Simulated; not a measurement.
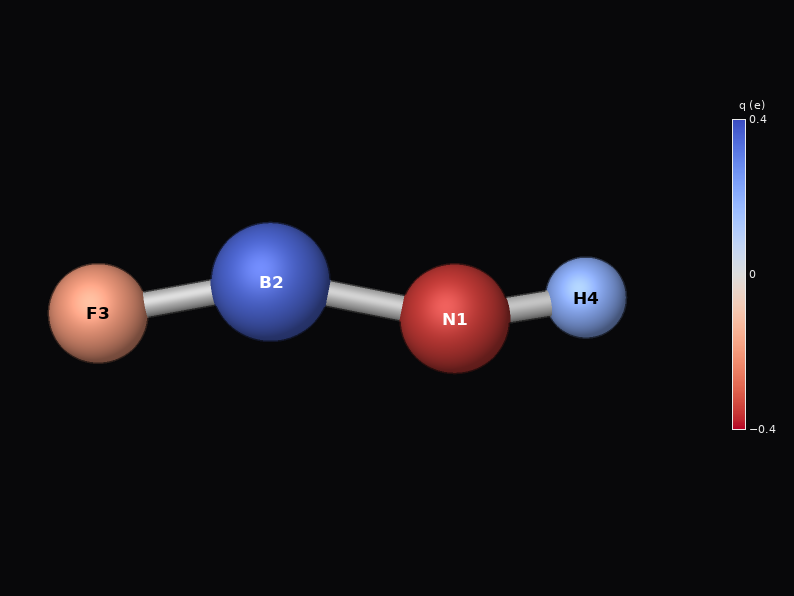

Atoms are coloured by their Mulliken charges. Geometry: atoms displaced at random (about 0.13 Å) from a stationary point of GFN2-xTB. Method: RKS r2SCAN-D4/def2-TZVPP.

List the Mulliken charges.

```tsv
atom	value (e)
N1	−0.35
B2	0.35
F3	−0.19
H4	0.20
```

Mulliken values depend strongly on the basis set and can even reverse the polarity of a bond.

The r2SCAN-D4/def2-TZVPP run behind this (4 atoms in its input) needed 0.9 s (wall time) on 4 threads (processor not recorded). The program was a development build.
